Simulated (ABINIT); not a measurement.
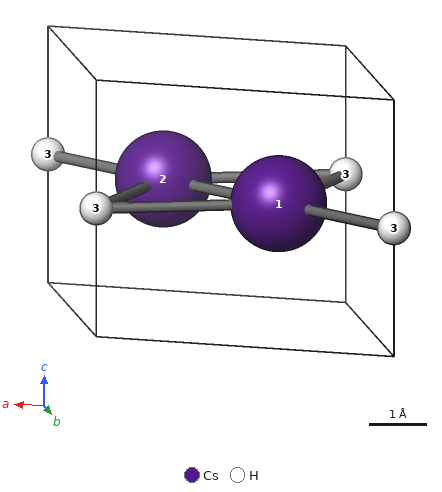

*The input geometry (ball-and-stick view of the cell of the calculation, seen at an oblique angle; atoms are numbered from 1 in the order of the input). An atom can appear more than once, as a periodic image.*

Near neighbours in the periodic cell (some may lie outside the picture): Cs has 3 Cs at 3.24 Å and 3 H at 3.24 Å; H has 6 Cs at 3.24 Å.

# Run report: Cs2H, optical-spectrum calculation (part 1 of 2)

System: Cs2H (3 atoms in the cell).
Method: Kohn-Sham DFT of a periodic cell, PBE, SG15 NC PBE v1.2, no spin polarisation (ABINIT 10.8.3).

The structure was built on a prototype by a generator; it need not be a known phase. The geometry was changed: volume scaled by 1.04.

**Output**
```
.Version 10.8.3 of ABINIT
 DATASET    1 : space group P6/m m m (#191); Bravais hP (primitive hexag.)
================================================================================
 Values of the parameters that define the memory need for DATASET  1.
     intxc =       0    ionmov =       0      iscf =       7    lmnmax =       6
     lnmax =       6     mgfft =      48  mpssoang =       3    mqgrid =    3001
     natom =       3  nloc_mem =       1    nspden =       1   nspinor =       1
    nsppol =       1      nsym =      24    n1xccc =       0    ntypat =       2
    occopt =       3   xclevel =       2
       mpw =        4200          nfft =       92160          nkpt =          40
================================================================================
================================================================================

 DATASET    2 : space group P6/m m m (#191); Bravais hP (primitive hexag.)
================================================================================
 Values of the parameters that define the memory need for DATASET  2.
     intxc =       0    ionmov =       0      iscf =      -3    lmnmax =       6
     lnmax =       6     mgfft =      48  mpssoang =       3    mqgrid =    3001
     natom =       3  nloc_mem =       1    nspden =       1   nspinor =       1
    nsppol =       1      nsym =      24    n1xccc =       0    ntypat =       2
    occopt =       3   xclevel =       2
       mpw =        4200          nfft =       92160          nkpt =          40
================================================================================
================================================================================

 DATASET    3 : space group P6/m m m (#191); Bravais hP (primitive hexag.)
================================================================================
 Values of the parameters that define the memory need for DATASET  3.
     intxc =       0    ionmov =       0      iscf =       7    lmnmax =       6
     lnmax =       6     mgfft =      48  mpssoang =       3    mqgrid =    3001
     natom =       3  nloc_mem =       1    nspden =       1   nspinor =       1
    nsppol =       1      nsym =      24    n1xccc =       0    ntypat =       2
    occopt =       3   xclevel =       2
       mpw =        4200          nfft =       92160          nkpt =          40
================================================================================
================================================================================

--------------------------------------------------------------------------------
------------- Echo of variables that govern the present computation ------------
--------------------------------------------------------------------------------
 -outvars: echo values of preprocessed input variables --------
            acell      1.8897261259E+00  1.8897261259E+00  1.8897261259E+00 Bohr
              amu      1.32905430E+02  1.00794000E+00
          chkprim           0
      chksymtnons           0
             ecut      2.20000000E+01 Hartree
           getden1          0
           getden2          1
           getden3          0
           getwfk1          0
           getwfk2          0
           getwfk3          2
             iscf1          7
             iscf2         -3
             iscf3          7
              ixc          11
           jdtset        1    2    3
         kptrlatt        8    0    0      0    8    0      0    0    8
          kptrlen      6.92776207E+01
            natom           3
            nband1         14
            nband2         22
            nband3         18
           nbdbuf1          0
           nbdbuf2          4
           nbdbuf3          0
           ndtset           3
            ngfft          48      48      40
             nkpt          40
            nstep1         80
            nstep2        120
            nstep3         80
             nsym          24
           ntypat           2
           occopt           3
        optdriver1          0
        optdriver2          0
        optdriver3          8
           prtden1          1
           prtden2          0
           prtden3          1
        prtebands           0
           prteig           0
           prtevk1          0
           prtevk2          0
           prtevk3          1
            prtwf1          0
            prtwf2          1
            prtwf3          1
            rprim      5.6201967507E+00  0.0000000000E+00  0.0000000000E+00
                      -2.8100983753E+00  4.8672331557E+00  0.0000000000E+00
                       0.0000000000E+00  0.0000000000E+00  4.5825172581E+00
           shiftk      0.00000000E+00  0.00000000E+00  5.00000000E-01
          spgroup         191
           tolsym      1.00000000E-06
           tolvrs1     1.00000000E-12
           tolvrs2     0.00000000E+00
           tolvrs3     0.00000000E+00
           tolwfr1     0.00000000E+00
           tolwfr2     1.00000000E-12
           tolwfr3     0.00000000E+00
           tsmear      1.83746611E-03 Hartree
            typat      1  1  2
         wfk_task1          0
         wfk_task2          0
         wfk_task3          7
           xangst      3.3333190656E-11  3.2448221038E+00  2.2912586291E+00
                       2.8100983754E+00  1.6224110519E+00  2.2912586291E+00
                       0.0000000000E+00  0.0000000000E+00  2.2912586291E+00
            xcart      6.2990601242E-11  6.1318251035E+00  4.3298512925E+00
                       5.3103163163E+00  3.0659125517E+00  4.3298512925E+00
                       0.0000000000E+00  0.0000000000E+00  4.3298512925E+00
             xred      3.3333333333E-01  6.6666666667E-01  5.0000000000E-01
                       6.6666666667E-01  3.3333333333E-01  5.0000000000E-01
                       0.0000000000E+00  0.0000000000E+00  5.0000000000E-01
            znucl       55.00000    1.00000

================================================================================

 chkinp: Checking input parameters for consistency, jdtset=   1.

 chkinp: Checking input parameters for consistency, jdtset=   2.

 chkinp: Checking input parameters for consistency, jdtset=   3.

================================================================================
== DATASET  1 ==================================================================

--- !DatasetInfo
iteration_state: {dtset: 1, }
dimensions: {natom: 3, nkpt: 40, mband: 14, nsppol: 1, nspinor: 1, nspden: 1, mpw: 4200, }
cutoff_energies: {ecut:  22.0, pawecutdg:  -1.0, }
electrons: {nelect:   1.90000000E+01, charge:   0.00000000E+00, occopt:   3.00000000E+00, tsmear:   1.83746611E-03, }
meta: {optdriver: 0, ionmov: 0, optcell: 0, iscf: 7, paral_kgb: 0, }
...

 Exchange-correlation functional for the present dataset will be:
  GGA: Perdew-Burke-Ernzerhof functional - ixc=11
  J.P.Perdew, K.Burke, M.Ernzerhof, PRL 77, 3865 (1996)

 Real(R)+Recip(G) space primitive vectors, cartesian coordinates (Bohr,Bohr^-1):
 R(1)= 10.6206326  0.0000000  0.0000000  G(1)=  0.0941563  0.0543612  0.0000000
 R(2)= -5.3103163  9.1977377  0.0000000  G(2)=  0.0000000  0.1087224  0.0000000
 R(3)=  0.0000000  0.0000000  8.6597026  G(3)=  0.0000000  0.0000000  0.1154774
 Unit cell volume ucvol=  8.4592991E+02 bohr^3
 Angles (23,13,12)=  9.00000000E+01  9.00000000E+01  1.20000000E+02 degrees

 getcut: wavevector=  0.0000  0.0000  0.0000  ngfft=  48  48  40
         ecut(hartree)=     22.000   => boxcut(ratio)=   2.14050

--- Pseudopotential description ------------------------------------------------
- pspini: atom type   1  psp file is ./Cs_ONCV_PBE-1.2.upf
  55.00000   9.00000  150415                  znucl, zion, pspdat
12 -101130 2 -1 602                           pspcod,pspxc,lmax,lloc,mmax
     nproj     2     2     2

- pspini: atom type   2  psp file is ./H_ONCV_PBE-1.2.upf
   1.00000   1.00000  150105                  znucl, zion, pspdat
12 -101130 0 -1 602                           pspcod,pspxc,lmax,lloc,mmax
     nproj     2     0     0

   6.20571467E+02                                ecore*ucvol(ha*bohr**3)
--------------------------------------------------------------------------------

================================================================================

--- !BeginCycle
iteration_state: {dtset: 1, }
solver: {iscf: 7, nstep: 80, nline: 4, wfoptalg: 0, }
tolerances: {tolvrs: 1.00E-12, }
...

     iter   Etot(hartree)      deltaE(h)  residm     vres2
 ETOT  1  -40.863392204070    -4.086E+01 1.115E-01 2.077E+02
 ETOT  2  -40.914670596284    -5.128E-02 4.875E-03 5.777E+00
 ETOT  3  -40.915370627732    -7.000E-04 1.354E-03 3.471E+00
 ETOT  4  -40.915647922277    -2.773E-04 7.494E-03 2.089E-01
 ETOT  5  -40.915665757227    -1.783E-05 9.158E-04 1.131E-02
 ETOT  6  -40.915666416767    -6.595E-07 2.579E-03 2.107E-03
 ETOT  7  -40.915666537777    -1.210E-07 7.554E-04 2.380E-04
 ETOT  8  -40.915666551386    -1.361E-08 9.716E-04 6.406E-06
 ETOT  9  -40.915666551773    -3.869E-10 1.300E-04 1.400E-07
 ETOT 10  -40.915666551784    -1.109E-11 1.021E-04 7.796E-10
 ETOT 11  -40.915666551784    -1.634E-13 1.799E-05 1.796E-11
 ETOT 12  -40.915666551785    -6.963E-13 2.060E-05 5.864E-13

 At SCF step   12       vres2   =  5.86E-13 < tolvrs=  1.00E-12 =>converged.

 Cartesian components of stress tensor (hartree/bohr^3)
  sigma(1 1)= -1.50779425E-04  sigma(3 2)=  0.00000000E+00
  sigma(2 2)= -1.50779423E-04  sigma(3 1)=  0.00000000E+00
  sigma(3 3)= -2.92289785E-05  sigma(2 1)= -7.35979089E-15

--- !ResultsGS
iteration_state: {dtset: 1, }
comment   : Summary of ground state results
lattice_vectors:
- [ 10.6206326,   0.0000000,   0.0000000, ]
- [ -5.3103163,   9.1977377,   0.0000000, ]
- [  0.0000000,   0.0000000,   8.6597026, ]
lattice_lengths: [  10.62063,   10.62063,    8.65970, ]
lattice_angles: [ 90.000,  90.000, 120.000, ] # degrees, (23, 13, 12)
lattice_volume:   8.4592991E+02
convergence: {deltae: -6.963E-13, res2:  5.864E-13, residm:  2.060E-05, diffor: null, }
etotal    :  -4.09156666E+01
entropy   :   0.00000000E+00
fermie    :   1.68146646E-01
cartesian_stress_tensor: # hartree/bohr^3
- [ -1.50779425E-04,  -7.35979089E-15,   0.00000000E+00, ]
- [ -7.35979089E-15,  -1.50779423E-04,   0.00000000E+00, ]
- [  0.00000000E+00,   0.00000000E+00,  -2.92289785E-05, ]
pressure_GPa:   3.2440E+00
xred      :
- [  3.3333E-01,   6.6667E-01,   5.0000E-01, Cs]
- [  6.6667E-01,   3.3333E-01,   5.0000E-01, Cs]
- [  0.0000E+00,   0.0000E+00,   5.0000E-01,  H]
cartesian_forces: # hartree/bohr
- [ -0.00000000E+00,  -0.00000000E+00,  -0.00000000E+00, ]
- [ -0.00000000E+00,  -0.00000000E+00,  -0.00000000E+00, ]
- [ -0.00000000E+00,  -0.00000000E+00,  -0.00000000E+00, ]
force_length_stats: {min:   0.00000000E+00, max:   0.00000000E+00, mean:   0.00000000E+00, }
...

 Integrated electronic density in atomic spheres:
 ------------------------------------------------
 Atom  Sphere_radius  Integrated_density
    1        2.00000          4.47670687
    2        2.00000          4.47670687
    3        2.00000          1.07836657
================================================================================

 ----iterations are completed or convergence reached----

 Mean square residual over all n,k,spin=   40.948E-09; max=  20.600E-06
 reduced coordinates (array xred) for    3 atoms
       0.333333333333      0.666666666667      0.500000000000
       0.666666666667      0.333333333333      0.500000000000
       0.000000000000      0.000000000000      0.500000000000
 rms dE/dt=  0.0000E+00; max dE/dt=  0.0000E+00; dE/dt below (all hartree)
    1       0.000000000000      0.000000000000      0.000000000000
    2       0.000000000000      0.000000000000      0.000000000000
    3       0.000000000000      0.000000000000      0.000000000000
```

Timing: the ABINIT run behind this (3 atoms in its input) needed 2.3 min of wall time on one thread of Intel Xeon 6975P-C (Granite Rapids). The host was shared, so the time is rough.
